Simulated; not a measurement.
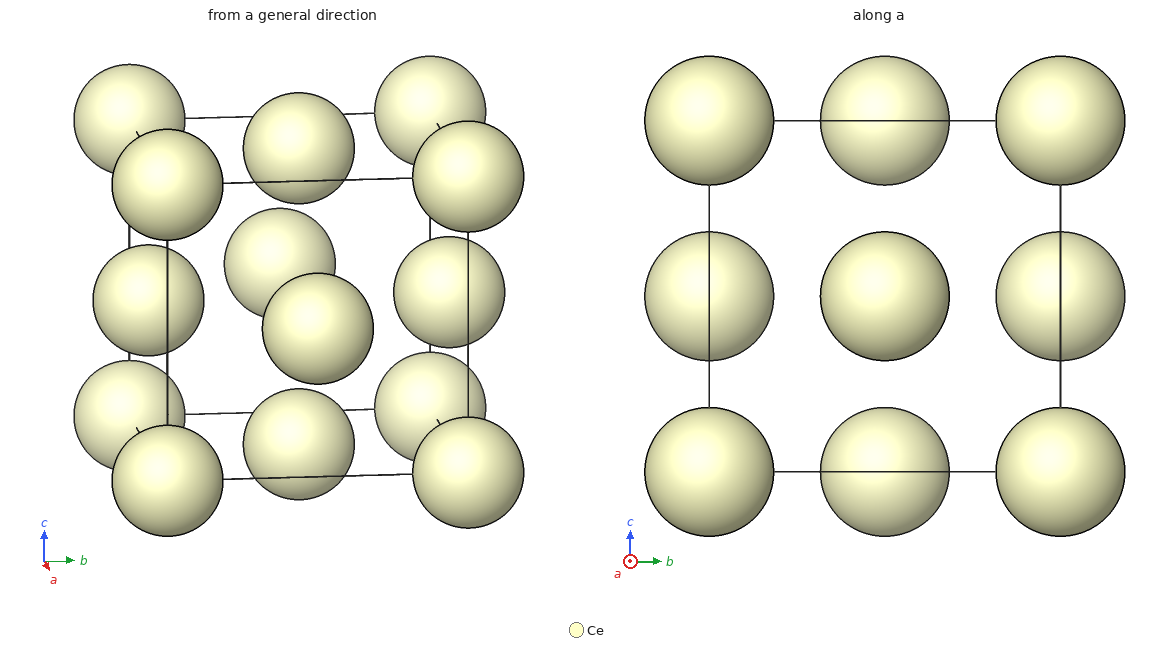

Drawn in the spheres-only manner and seen from a general direction and along the a axis. One conventional unit cell is framed, with atoms on its boundary repeated.

### What is the number of atoms per cell?

4 (cerium), counting shared atoms by their share.

### Which of the Bravais lattices applies?

Face-centred cubic.

### Determine the space group.

Fm-3m (No. 225), with Ce on 4a.

### Which known structure type is this?

Face-centred cubic (Cu type).

The initial geometry was the standard structure of this element. Earlier steps of the study may have refined or changed the cell and positions. The program was used for an electronic-structure calculation on it.

The PBE+U single point behind this needed 2.5 s of wall time on 4 threads (processor not recorded). The program was a development build.
